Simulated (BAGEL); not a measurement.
# H2O2 (hydrogen peroxide) at FCI/STO-3G (density fitting with qzvpp-jkfit)

Aim: the vertical ionisation energy of H2O2 (hydrogen peroxide) at FCI/STO-3G (density fitting with qzvpp-jkfit), from 2 runs. 

The results are computed with BAGEL 1.2.2.

2 further runs of the same task are left out: 2 set aside as unsound or not needed.

### 1 The system as given

H2O2 has 4 atoms, charge 0, and is taken as a singlet. SMILES: `OO`. Geometry: relaxed at PBE0-D4/def2-TZVP.

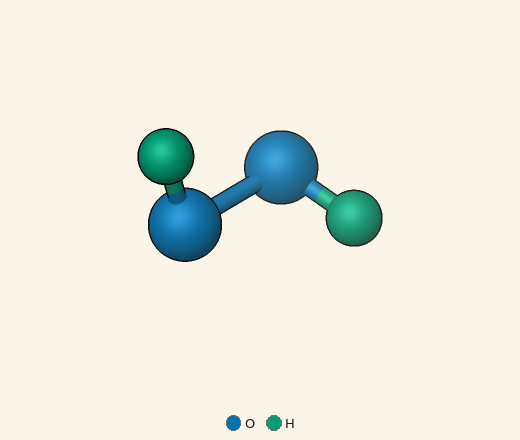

The structure, seen from a chosen angle (oxygen blue, hydrogen teal).

### 2 A single-point energy at FCI/STO-3G (density fitting with qzvpp-jkfit)

calc.json

```json
{ "bagel": [

{
  "title": "molecule",
  "basis": "sto-3g",
  "df_basis": "qzvpp-jkfit",
  "angstrom": true,
  "geometry": [
    { "atom": "O", "xyz": [   -0.486800,   -0.581100,    0.030600 ] },
    { "atom": "O", "xyz": [    0.048300,    0.728400,    0.206900 ] },
    { "atom": "H", "xyz": [    0.186400,   -1.117000,    0.467400 ] },
    { "atom": "H", "xyz": [    0.252100,    0.969800,   -0.704900 ] }
  ]
},
{
  "title": "hf",
  "charge": 0
},
{
  "title": "fci",
  "nstate": 1,
  "charge": 0,
  "ncore": 2
}

]}
```

Command:

```console
$ BAGEL_NUM_THREADS=1 BAGEL calc.json > calc.out
```

The log of the run:

```text
* using 1 threads per process

  ===============================================================
  ===============================================================

  *** Geometry ***

  { "atom" : "O", "xyz" : [     -0.919919,     -1.098120,      0.057826 ] },
  { "atom" : "O", "xyz" : [      0.091274,      1.376477,      0.390984 ] },
  { "atom" : "H", "xyz" : [      0.352245,     -2.110824,      0.883258 ] },
  { "atom" : "H", "xyz" : [      0.476400,      1.832656,     -1.332068 ] },

  Number of auxiliary basis functions:      190

  Since a DF basis is specified, we compute 2- and 3-index integrals:
    o Being stored without compression. Storage requirement is 0.000 GB

  Number of basis functions:       12
  Number of electrons      :       18

    * METHOD: MOLECULE                             0.02

  *** RHF ***

  === Nuclear Repulsion ===
    37.2831187737

      * DIIS with orbital gradients will be used.

  === RHF iteration (sto-3g) ===
      0       -148.73912058          0.02040027           0.00
      1       -148.76000704          0.00343810           0.00
      2       -148.76065078          0.00062814           0.00
      3       -148.76067036          0.00007614           0.00
      4       -148.76067100          0.00002765           0.00
      5       -148.76067112          0.00000656           0.00
      6       -148.76067112          0.00000132           0.00
      7       -148.76067112          0.00000015           0.00
      8       -148.76067112          0.00000002           0.00
      9       -148.76067112          0.00000000           0.00
    * SCF iteration converged.

    * Permanent dipole moment:
           (   -0.519313,     0.174366,     0.281249) a.u.

    * METHOD: HF                                   0.03

  ---------------------------
        FCI calculation
  ---------------------------

  Performs exactly the same way as Knowles & Handy 1984 CPL

  o alpha-beta strings
      length:           240
  o size of the space
      determinant space:  14400
      spin-adapted space: 4950

  o single displacement lists (alpha)
      length:          3360
  o single displacement lists (beta)
      length:          3360

     guess   0:   closed 1111111...           open ..........

  === FCI iteration ===

      0  0      -148.76067112     3.63e-03      0.01
      1  0      -148.85655127     1.19e-03      0.01
      2  0      -148.86484631     3.83e-04      0.01
      3  0      -148.86556912     1.14e-04      0.01
      4  0      -148.86562729     4.33e-05      0.01
      5  0      -148.86563623     1.52e-05      0.01
      6  0      -148.86563728     6.91e-06      0.01
      7  0      -148.86563745     2.35e-06      0.01
      8  0      -148.86563748     8.56e-07      0.01
      9  0      -148.86563748     3.05e-07      0.01
     10  0      -148.86563748     1.29e-07      0.01
     11  0      -148.86563748     5.99e-08      0.01
     12  0      -148.86563748     2.37e-08      0.01
     13  0      -148.86563748     9.60e-09      0.01
     14  0      -148.86563748     3.67e-09      0.01
     15  0      -148.86563748     1.33e-09      0.01
     16  0      -148.86563748     4.92e-10      0.01
     17  0      -148.86563748     1.82e-10      0.01
     18  0 *    -148.86563748     6.55e-11      0.01

     * ci vector, state   0, <S^2> = -0.0000
       2222222...    -0.9677115338
       2222.222..     0.0840317098
       22222.22..     0.0590420899

    * METHOD: FCI                                  0.26

  ===============================================================
```

It took 0.46 s on 1 thread of Arm Neoverse V2, shared host.

### 3 The doublet cation, same level

calc.json

```json
{ "bagel" : [

{
  "title" : "molecule",
  "basis" : "sto-3g",
  "df_basis" : "qzvpp-jkfit",
  "angstrom" : true,
  "geometry" : [
    { "atom" : "O", "xyz" : [      -0.486800,      -0.581100,       0.030600 ] },
    { "atom" : "O", "xyz" : [       0.048300,       0.728400,       0.206900 ] },
    { "atom" : "H", "xyz" : [       0.186400,      -1.117000,       0.467400 ] },
    { "atom" : "H", "xyz" : [       0.252100,       0.969800,      -0.704900 ] }
  ]
},

{
  "title" : "hf",
  "charge" : 2
},

{
  "title" : "fci",
  "nstate" : 1,
  "charge" : 1,
  "ncore" : 2,
  "nspin" : 1
}

]}
```

Command:

```console
$ BAGEL_NUM_THREADS=1 BAGEL calc.json > calc.out
```

The log of the run:

```text
* using 1 threads per process

  ===============================================================
  ===============================================================

  *** Geometry ***

  { "atom" : "O", "xyz" : [     -0.919919,     -1.098120,      0.057826 ] },
  { "atom" : "O", "xyz" : [      0.091274,      1.376477,      0.390984 ] },
  { "atom" : "H", "xyz" : [      0.352245,     -2.110824,      0.883258 ] },
  { "atom" : "H", "xyz" : [      0.476400,      1.832656,     -1.332068 ] },

  Number of auxiliary basis functions:      190

  Since a DF basis is specified, we compute 2- and 3-index integrals:
    o Being stored without compression. Storage requirement is 0.000 GB

  Number of basis functions:       12
  Number of electrons      :       18

    * METHOD: MOLECULE                             0.02

  *** RHF ***

  === Nuclear Repulsion ===
    37.2831187737

      * DIIS with orbital gradients will be used.

  === RHF iteration (sto-3g) ===
      0       -147.49227590          0.04283184           0.00
      1       -147.56149179          0.00526882           0.00
      2       -147.56301102          0.00139436           0.00
      3       -147.56321797          0.00074668           0.00
      4       -147.56329038          0.00014876           0.00
      5       -147.56329273          0.00004995           0.00
[... 17 lines of this table left out ...]
     23       -147.56329283          0.00000002           0.00
     24       -147.56329283          0.00000001           0.00
    * SCF iteration converged.

    * Permanent dipole moment:
           (   -0.739207,     0.248285,     0.400359) a.u.

    * METHOD: HF                                   0.04

  ---------------------------
        FCI calculation
  ---------------------------

  Performs exactly the same way as Knowles & Handy 1984 CPL

  o alpha-beta strings
      length:           330
  o size of the space
      determinant space:  25200
      spin-adapted space: 13860

  o single displacement lists (alpha)
      length:          3360
  o single displacement lists (beta)
      length:          6300

     guess   0:   closed 111111....           open ......1...

  === FCI iteration ===

      0  0      -148.40223944     3.39e-03      0.02
      1  0      -148.55881533     1.50e-03      0.02
      2  0      -148.58675305     5.71e-04      0.02
      3  0      -148.58981501     2.21e-04      0.02
      4  0      -148.59032505     1.09e-04      0.02
      5  0      -148.59044107     5.28e-05      0.02
[... 12 lines of this table left out ...]
     18  0      -148.59048159     7.69e-09      0.03
     19  0      -148.59048159     5.20e-09      0.03
    ** throwing out 1 trial vectors **
     20  0      -148.59048159     4.97e-09      0.03
    ** throwing out 1 trial vectors **
     21  0      -148.59048159     4.49e-09      0.03
    ** throwing out 1 trial vectors **
     22  0      -148.59048159     3.12e-09      0.03
    ** throwing out 1 trial vectors **
     23  0      -148.59048159     1.48e-09      0.03
    ** throwing out 1 trial vectors **
     24  0      -148.59048159     5.97e-10      0.02
    ** throwing out 1 trial vectors **
     25  0      -148.59048159     2.65e-10      0.03
    ** throwing out 1 trial vectors **
     26  0      -148.59048159     1.04e-10      0.03
    ** throwing out 1 trial vectors **
     27  0 *    -148.59048159     4.51e-11      0.02

     * ci vector, state   0, <S^2> = 0.7500
       222222a...    -0.9268168052
       2222ba2a..     0.1246341341
       2222aa2b..    -0.1055732241
       222b2a2a..    -0.0919608378
       222a22a.b.     0.0827533389
       22a222a..b    -0.0755081677
       2222.2a2..    -0.0730065134
       222b22a.a.    -0.0708415503
       22b222a..a     0.0704407116
       222a2a2b..     0.0657819022
       2222.22a..    -0.0603671702
       22a2222...    -0.0580152748
       222.22a2..    -0.0514367044

    * METHOD: FCI                                  0.71

  ===============================================================
```

It took 0.93 s on 1 thread of Arm Neoverse V2, shared host.

### 4 What came out

At FCI/STO-3G (density fitting with qzvpp-jkfit), 2 core orbitals frozen:

| quantity | value |
| --- | --- |
| singlet H2O2: total energy | -148.86564 Eh |
| doublet cation: total energy | -148.59048 Eh |
| vertical ionisation energy (to the doublet cation) | 7.487 eV |

In words: Removing an electron at fixed nuclei costs 7.49 eV (173 kcal/mol). In a minimal basis such a difference can be off by several eV, whatever the method.
